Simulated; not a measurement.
# Mo(CMe)F3 (C₂H₃F₃Mo): geometry optimisation

Aim: relax Mo(CMe)F3 (C₂H₃F₃Mo) at this level.

Program: an electronic-structure code. Level of theory: RKS PBE0-D4/def2-SVP. These are calculated values, not measurements.

### 1 Starting geometry

9 atoms, charge 0, spin multiplicity 1.

Atoms are counted from 1 here; the program's logs count them from 0.

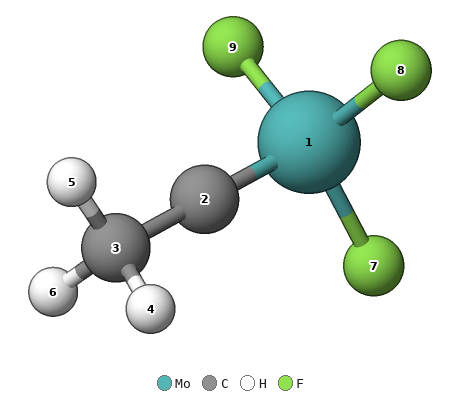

Start geometry, drawn with molybdenum teal, carbon grey, hydrogen white, fluorine green; atoms are numbered from 1 in the order of the file.

Coordinates:

```mol
C2H3F3Mo
  3D, bonds by distance, orders not assigned

  9  8  0  0  0  0  0  0  0  0999 V2000
    0.0066    0.0081   -1.5993 Mo  0  0
   -0.0008   -0.0014    0.1319 C   0  0
   -0.0066   -0.0082    1.6003 C   0  0
    0.5305    0.8766    2.0055 H   0  0
   -1.0454    0.0132    1.9954 H   0  0
    0.4904   -0.9198    1.9973 H   0  0
    1.8203    0.0187   -2.0359 F   0  0
   -0.9048    1.5755   -2.0389 F   0  0
   -0.8904   -1.5626   -2.0564 F   0  0
  1  2  8  0
  1  7  8  0
  1  8  8  0
  1  9  8  0
  2  3  8  0
  3  4  8  0
  3  5  8  0
  3  6  8  0
M  END
```

### 2 Relaxation

Input file input.yaml:

```yaml
crystal:
  periodic: [false, false, false]
  atoms:
    - { symbol: Mo, position_ang: [0.006572, 0.008093, -1.599292] }
    - { symbol: C, position_ang: [-0.00076, -0.001392, 0.13191] }
    - { symbol: C, position_ang: [-0.006592, -0.008214, 1.600322] }
    - { symbol: H, position_ang: [0.530502, 0.876639, 2.005495] }
    - { symbol: H, position_ang: [-1.04535, 0.013176, 1.99544] }
    - { symbol: H, position_ang: [0.490386, -0.919829, 1.99726] }
    - { symbol: F, position_ang: [1.820342, 0.018655, -2.035907] }
    - { symbol: F, position_ang: [-0.904756, 1.57549, -2.038866] }
    - { symbol: F, position_ang: [-0.890355, -1.562599, -2.056374] }
basis:
  gaussian: { orbitals: def2-SVP }
hamiltonian:
  xc: pbe0
  dispersion: d4
output:
  forces: true
relax:
  f_tol: 0.003
  max_steps: 120
```

The run is started by

```console
$ dft run input.yaml --threads 1 --pin off --max-ram 2560MiB --backend cpu --events-out ev --progress --plain --runs-dir out
```

The program printed:

```text
Warning: RAYON_NUM_THREADS=1 ignored (pool sized by the plan → 1); use --threads N
The last accepted step is kept in <dir> (removed where the run ends without a failure and the disk answers)
Engine: dft, aarch64-unknown-linux-gnu
Functional definition: PBE0
  parameter a = 0.25
  parameter kappa = 0.804
  parameter beta = 0.06672455060314922
  exchange = (1 - a)*pbe_x(kappa = kappa, mu = beta*pi^2/3) + a*exact_x
  correlation = pbe_c(beta = beta)
1274 factors; integrals over basis functions are off by at most 3.2e-4 eV
mean field evaluation 1: about -12099.0101 eV, gradient 8.5e1 eV
mean field evaluation 2: about -11997.5491 eV, gradient 2.2e2 eV
mean field evaluation 4: about -12112.8260 eV, gradient 1.5e1 eV
mean field evaluation 8: about -12113.3362 eV, gradient 5.0e-1 eV
mean field evaluation 16: about -12113.4174 eV, gradient 2.2e-4 eV
mean field -12113.41737826 eV, -445.1598778819 hartree, gradient 4.2e-5 eV, S^2 0.000000; 0 other end points of the search recorded, 0 dependent functions left out
the calculation of the forces begins
reference -12113.41743345 eV, -445.1598799100 hartree; 28, 28 occupied and 88, 88 virtual orbitals, 1274 factors
relax step   1: F+E_penalty+E_count = -12113.58159511 eV  Δ(F+E_penalty+E_count) = +0.000e0 eV  max|allowed force component| = 8.739e-1 eV/Å  Δτ_max = 0.0000 Å  (30 SCF iters, accepted)
these checks for a lower state are left out or cut short: starts, cluster_reference, orbital_swaps, neighbouring_geometries, increment
1274 factors; integrals over basis functions are off by at most 3.1e-4 eV
mean field -12113.44339871 eV, -445.1608341156 hartree, gradient 2.4e-5 eV, S^2 0.000000; 0 other end points of the search recorded, 0 dependent functions left out
the calculation of the forces begins
reference -12113.44345381 eV, -445.1608361408 hartree; 28, 28 occupied and 88, 88 virtual orbitals, 1274 factors
relax step   2: F+E_penalty+E_count = -12113.60888293 eV  Δ(F+E_penalty+E_count) = -2.729e-2 eV  max|allowed force component| = 1.512e-1 eV/Å  Δτ_max = 0.0225 Å  (36 SCF iters, accepted)
these checks for a lower state are left out or cut short: starts, cluster_reference, orbital_swaps, neighbouring_geometries, increment
1274 factors; integrals over basis functions are off by at most 3.1e-4 eV
mean field evaluation 32: about -12113.4439 eV, gradient 2.2e-5 eV
mean field -12113.44392914 eV, -445.1608536088 hartree, gradient 2.2e-5 eV, S^2 0.000000; 0 other end points of the search recorded, 0 dependent functions left out
the calculation of the forces begins
reference -12113.44398423 eV, -445.1608556332 hartree; 28, 28 occupied and 88, 88 virtual orbitals, 1274 factors
relax step   3: F+E_penalty+E_count = -12113.60961329 eV  Δ(F+E_penalty+E_count) = -7.304e-4 eV  max|allowed force component| = 2.165e-2 eV/Å  Δτ_max = 0.0051 Å  (37 SCF iters, accepted)
[... from here on, the SCF cycles and remarks between the steps are left out ...]
relax step   4: F+E_penalty+E_count = -12113.60962091 eV  Δ(F+E_penalty+E_count) = -7.621e-6 eV  max|allowed force component| = 9.125e-3 eV/Å  Δτ_max = 0.0010 Å  (23 SCF iters, accepted)
relax step   5: F+E_penalty+E_count = -12113.60962522 eV  Δ(F+E_penalty+E_count) = -4.310e-6 eV  max|allowed force component| = 5.322e-3 eV/Å  Δτ_max = 0.0032 Å  (27 SCF iters, accepted)
relax step   6: F+E_penalty+E_count = -12113.60963262 eV  Δ(F+E_penalty+E_count) = -7.403e-6 eV  max|allowed force component| = 1.140e-2 eV/Å  Δτ_max = 0.0069 Å  (28 SCF iters, accepted)
relax step   7: F+E_penalty+E_count = -12113.60922538 eV  Δ(F+E_penalty+E_count) = +4.072e-4 eV  max|allowed force component| = 9.452e-2 eV/Å  Δτ_max = 0.0768 Å  (34 SCF iters, rejected (line search))
relax step   8: F+E_penalty+E_count = -12113.60965609 eV  Δ(F+E_penalty+E_count) = -2.347e-5 eV  max|allowed force component| = 2.037e-2 eV/Å  Δτ_max = 0.0158 Å  (36 SCF iters, accepted)
relax step   9: F+E_penalty+E_count = -12113.60968797 eV  Δ(F+E_penalty+E_count) = -3.188e-5 eV  max|allowed force component| = 1.967e-2 eV/Å  Δτ_max = 0.0178 Å  (36 SCF iters, accepted)
relax step  10: F+E_penalty+E_count = -12113.60472119 eV  Δ(F+E_penalty+E_count) = +4.967e-3 eV  max|allowed force component| = 3.124e-1 eV/Å  Δτ_max = 0.1343 Å  (35 SCF iters, rejected (line search))
relax step  11: F+E_penalty+E_count = -12113.60971562 eV  Δ(F+E_penalty+E_count) = -2.765e-5 eV  max|allowed force component| = 1.155e-2 eV/Å  Δτ_max = 0.0058 Å  (28 SCF iters, accepted)
relax step  12: F+E_penalty+E_count = -12113.60975965 eV  Δ(F+E_penalty+E_count) = -4.403e-5 eV  max|allowed force component| = 1.175e-1 eV/Å  Δτ_max = 0.0739 Å  (35 SCF iters, accepted)
relax step  13: F+E_penalty+E_count = -12113.61000937 eV  Δ(F+E_penalty+E_count) = -2.497e-4 eV  max|allowed force component| = 4.069e-2 eV/Å  Δτ_max = 0.0040 Å  (29 SCF iters, accepted)
relax step  14: F+E_penalty+E_count = -12113.61019249 eV  Δ(F+E_penalty+E_count) = -1.831e-4 eV  max|allowed force component| = 1.855e-3 eV/Å  Δτ_max = 0.0174 Å  (36 SCF iters, accepted)
relax step  15: F+E_penalty+E_count = -12113.61066638 eV  Δ(F+E_penalty+E_count) = -4.739e-4 eV  max|allowed force component| = 5.935e-2 eV/Å  Δτ_max = 0.0799 Å  (35 SCF iters, accepted)
relax step  16: F+E_penalty+E_count = -12113.60273597 eV  Δ(F+E_penalty+E_count) = +7.930e-3 eV  max|allowed force component| = 4.269e-1 eV/Å  Δτ_max = 0.1522 Å  (35 SCF iters, rejected (line search))
relax step  17: F+E_penalty+E_count = -12113.61119878 eV  Δ(F+E_penalty+E_count) = -5.324e-4 eV  max|allowed force component| = 1.777e-2 eV/Å  Δτ_max = 0.0339 Å  (35 SCF iters, accepted)
relax step  18: F+E_penalty+E_count = -12113.61158654 eV  Δ(F+E_penalty+E_count) = -3.878e-4 eV  max|allowed force component| = 1.211e-1 eV/Å  Δτ_max = 0.0978 Å  (35 SCF iters, accepted)
relax step  19: F+E_penalty+E_count = -12113.61239463 eV  Δ(F+E_penalty+E_count) = -8.081e-4 eV  max|allowed force component| = 3.493e-2 eV/Å  Δτ_max = 0.0077 Å  (29 SCF iters, accepted)
relax step  20: F+E_penalty+E_count = -12113.61290616 eV  Δ(F+E_penalty+E_count) = -5.115e-4 eV  max|allowed force component| = 1.206e-2 eV/Å  Δτ_max = 0.0347 Å  (35 SCF iters, accepted)
relax step  21: F+E_penalty+E_count = -12113.60014515 eV  Δ(F+E_penalty+E_count) = +1.276e-2 eV  max|allowed force component| = 5.239e-1 eV/Å  Δτ_max = 0.1977 Å  (35 SCF iters, rejected (line search))
relax step  22: F+E_penalty+E_count = -12113.61338128 eV  Δ(F+E_penalty+E_count) = -4.751e-4 eV  max|allowed force component| = 4.306e-3 eV/Å  Δτ_max = 0.0375 Å  (35 SCF iters, accepted)
relax step  23: F+E_penalty+E_count = -12113.61336048 eV  Δ(F+E_penalty+E_count) = +2.080e-5 eV  max|allowed force component| = 1.497e-1 eV/Å  Δτ_max = 0.0976 Å  (35 SCF iters, rejected (line search))
relax step  24: F+E_penalty+E_count = -12113.61224952 eV  Δ(F+E_penalty+E_count) = +1.132e-3 eV  max|allowed force component| = 1.784e-1 eV/Å  Δτ_max = 0.0097 Å  (37 SCF iters, rejected (line search))
relax step  25: F+E_penalty+E_count = -12113.61344344 eV  Δ(F+E_penalty+E_count) = -6.216e-5 eV  max|allowed force component| = 3.641e-3 eV/Å  Δτ_max = 0.0049 Å  (27 SCF iters, accepted)
relax step  26: F+E_penalty+E_count = -12113.61398288 eV  Δ(F+E_penalty+E_count) = -5.394e-4 eV  max|allowed force component| = 3.578e-2 eV/Å  Δτ_max = 0.0486 Å  (35 SCF iters, accepted)
relax step  27: F+E_penalty+E_count = -12113.61414380 eV  Δ(F+E_penalty+E_count) = -1.609e-4 eV  max|allowed force component| = 1.187e-1 eV/Å  Δτ_max = 0.0733 Å  (35 SCF iters, accepted)
relax step  28: F+E_penalty+E_count = -12113.61485620 eV  Δ(F+E_penalty+E_count) = -7.124e-4 eV  max|allowed force component| = 5.524e-2 eV/Å  Δτ_max = 0.0137 Å  (37 SCF iters, accepted)
relax step  29: F+E_penalty+E_count = -12113.61270793 eV  Δ(F+E_penalty+E_count) = +2.148e-3 eV  max|allowed force component| = 3.474e-1 eV/Å  Δτ_max = 0.0260 Å  (36 SCF iters, rejected (line search))
relax step  30: F+E_penalty+E_count = -12113.61513967 eV  Δ(F+E_penalty+E_count) = -2.835e-4 eV  max|allowed force component| = 6.747e-3 eV/Å  Δτ_max = 0.0127 Å  (37 SCF iters, accepted)
relax step  31: F+E_penalty+E_count = -12113.61549857 eV  Δ(F+E_penalty+E_count) = -3.589e-4 eV  max|allowed force component| = 1.543e-2 eV/Å  Δτ_max = 0.0416 Å  (35 SCF iters, accepted)
relax step  32: F+E_penalty+E_count = -12113.61256174 eV  Δ(F+E_penalty+E_count) = +2.937e-3 eV  max|allowed force component| = 2.579e-1 eV/Å  Δτ_max = 0.1248 Å  (35 SCF iters, rejected (line search))
relax step  33: F+E_penalty+E_count = -12113.61537756 eV  Δ(F+E_penalty+E_count) = +1.210e-4 eV  max|allowed force component| = 1.325e-1 eV/Å  Δτ_max = 0.0197 Å  (36 SCF iters, rejected (line search))
relax step  34: F+E_penalty+E_count = -12113.61558818 eV  Δ(F+E_penalty+E_count) = -8.962e-5 eV  max|allowed force component| = 5.450e-3 eV/Å  Δτ_max = 0.0096 Å  (29 SCF iters, accepted)
relax step  35: F+E_penalty+E_count = -12113.61590279 eV  Δ(F+E_penalty+E_count) = -3.146e-4 eV  max|allowed force component| = 3.070e-2 eV/Å  Δτ_max = 0.0527 Å  (35 SCF iters, accepted)
relax step  36: F+E_penalty+E_count = -12113.61580684 eV  Δ(F+E_penalty+E_count) = +9.596e-5 eV  max|allowed force component| = 8.085e-2 eV/Å  Δτ_max = 0.0569 Å  (35 SCF iters, rejected (line search))
relax step  37: F+E_penalty+E_count = -12113.61606467 eV  Δ(F+E_penalty+E_count) = -1.619e-4 eV  max|allowed force component| = 8.833e-3 eV/Å  Δτ_max = 0.0276 Å  (36 SCF iters, accepted)
relax step  38: F+E_penalty+E_count = -12113.61614660 eV  Δ(F+E_penalty+E_count) = -8.193e-5 eV  max|allowed force component| = 3.046e-2 eV/Å  Δτ_max = 0.0410 Å  (35 SCF iters, accepted)
relax step  39: F+E_penalty+E_count = -12113.61620203 eV  Δ(F+E_penalty+E_count) = -5.543e-5 eV  max|allowed force component| = 1.184e-2 eV/Å  Δτ_max = 0.0042 Å  (28 SCF iters, accepted)
relax step  40: F+E_penalty+E_count = -12113.61623185 eV  Δ(F+E_penalty+E_count) = -2.981e-5 eV  max|allowed force component| = 3.568e-3 eV/Å  Δτ_max = 0.0153 Å  (37 SCF iters, accepted)
relax step  41: F+E_penalty+E_count = -12113.61624360 eV  Δ(F+E_penalty+E_count) = -1.175e-5 eV  max|allowed force component| = 5.035e-3 eV/Å  Δτ_max = 0.0172 Å  (36 SCF iters, accepted)
these checks for a lower state are left out or cut short: starts, cluster_reference, orbital_swaps, neighbouring_geometries, increment
1274 factors; integrals over basis functions are off by at most 3.7e-4 eV
mean field -12113.45045470 eV, -445.1610934186 hartree, gradient 2.2e-5 eV, S^2 0.000000; 0 other end points of the search recorded, 0 dependent functions left out
the calculation of the forces begins
reference -12113.45050952 eV, -445.1610954330 hartree; 28, 28 occupied and 88, 88 virtual orbitals, 1274 factors
relax step  42: F+E_penalty+E_count = -12113.61624560 eV  Δ(F+E_penalty+E_count) = -2.002e-6 eV  max|allowed force component| = 1.649e-3 eV/Å  Δτ_max = 0.0043 Å  (27 SCF iters, accepted)
1274 factors; integrals over basis functions are off by at most 3.7e-4 eV
mean field -12113.45045470 eV, -445.1610934186 hartree, gradient 2.2e-5 eV, S^2 0.000000; 1 other end points of the search recorded, 0 dependent functions left out
the calculation of the forces begins
reference -12113.45050952 eV, -445.1610954330 hartree; 28, 28 occupied and 88, 88 virtual orbitals, 1274 factors
Total energy: -12113.61630042 eV, -445.1671881363 hartree
Atom 0 at     0.006655     0.008085    -1.583450 Å, force     0.000003     0.000066     0.001649 eV/Å
Atom 1 at    -0.000548    -0.000560     0.123495 Å, force     0.000002    -0.000247    -0.000852 eV/Å
Atom 2 at    -0.006679    -0.008105     1.586358 Å, force     0.000035     0.000561     0.001512 eV/Å
Atom 3 at     0.989683     0.252862     1.979511 Å, force    -0.000881    -0.000263    -0.000388 eV/Å
Atom 4 at    -0.735035     0.722713     1.974708 Å, force     0.000690    -0.000700    -0.000392 eV/Å
Atom 5 at    -0.279548    -1.005846     1.967730 Å, force     0.000158     0.000600    -0.000395 eV/Å
Atom 6 at     1.750633     0.467732    -2.006444 Å, force     0.000056    -0.000003    -0.000377 eV/Å
Atom 7 at    -1.258746     1.290336    -2.015029 Å, force    -0.000059     0.000021    -0.000359 eV/Å
Atom 8 at    -0.466428    -1.727199    -2.026893 Å, force    -0.000003    -0.000035    -0.000399 eV/Å
Dipole moment:    -0.001918    -0.002384     0.457887 e Å
```

Run time: 4.4 min. Hardware: 1 thread of Arm Neoverse V2, shared host; peak memory 0.28 GiB.

Relaxation path: (not every step is listed) (the energy doesn't fall at every step)

```
step  energy from step 1 (eV)  largest force component (eV/Å)
   1                   0.0000                          0.8739
   2                  -0.0273                          0.1512
   3                  -0.0280                          0.0216
   4                  -0.0280                          0.0091
   5                  -0.0280                          0.0053
   6                  -0.0280                          0.0114
   7                  -0.0276                          0.0945
   8                  -0.0281                          0.0204
   9                  -0.0281                          0.0197
  11                  -0.0281                          0.0116
  13                  -0.0284                          0.0407
  15                  -0.0291                          0.0593
  17                  -0.0296                          0.0178
  19                  -0.0308                          0.0349
  21                  -0.0186                          0.5239
  23                  -0.0318                          0.1497
  25                  -0.0318                          0.0036
  27                  -0.0325                          0.1187
  29                  -0.0311                          0.3474
  31                  -0.0339                          0.0154
  33                  -0.0338                          0.1325
  35                  -0.0343                          0.0307
  37                  -0.0345                          0.0088
  38                  -0.0346                          0.0305
  39                  -0.0346                          0.0118
  40                  -0.0346                          0.0036
  41                  -0.0346                          0.0050
  42                  -0.0347                          0.0016
```

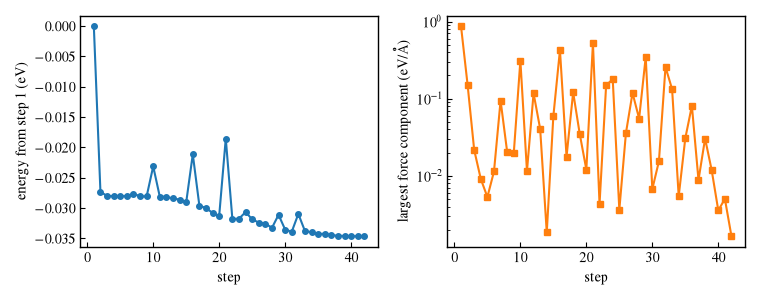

Energy and largest force along the relaxation.

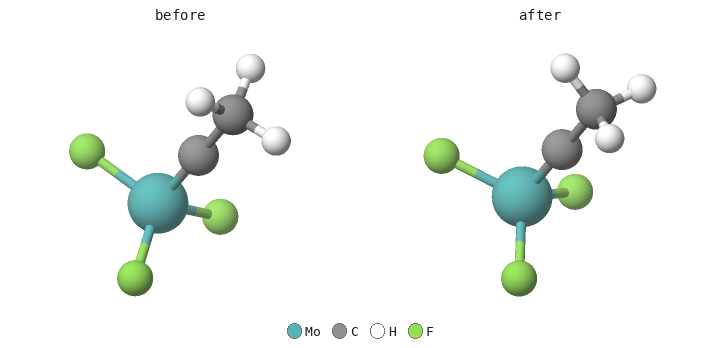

The geometry before (left) and after (right).

Bond lengths before and after, largest changes first:

```
  bond  before (Å)  after (Å)  change (Å)
Mo1–C2       1.731      1.707      -0.024
Mo1–F7       1.866      1.852      -0.013
Mo1–F9       1.866      1.852      -0.013
Mo1–F8       1.866      1.852      -0.013
 C3–H6       1.112      1.102      -0.009
 C3–H4       1.112      1.102      -0.009
 C3–H5       1.112      1.102      -0.009
 C2–C3       1.468      1.463      -0.006
```

### 3 Results

| quantity | value |
| --- | --- |
| energy gained | 0.0347 eV |
| root mean square move | 0.519 Å |
| dipole moment | 2.20 D |

In words: Bond lengths: Mo1–C2 1.707 Å, Mo1–F7 1.852 Å, Mo1–F8 1.852 Å, Mo1–F9 1.852 Å, C2–C3 1.463 Å, C3–H4 1.102 Å, C3–H5 1.102 Å, C3–H6 1.102 Å. Angles: C2–Mo1–F7 103.5°, C2–Mo1–F8 103.5°, C2–Mo1–F9 103.5°, F7–Mo1–F8 114.7°, F7–Mo1–F9 114.7°, F8–Mo1–F9 114.7°, Mo1–C2–C3 180.0°, C2–C3–H4 110.6°, C2–C3–H5 110.6°, C2–C3–H6 110.6°, H4–C3–H5 108.3°, H4–C3–H6 108.3°, H5–C3–H6 108.3°. No frequencies were computed here.
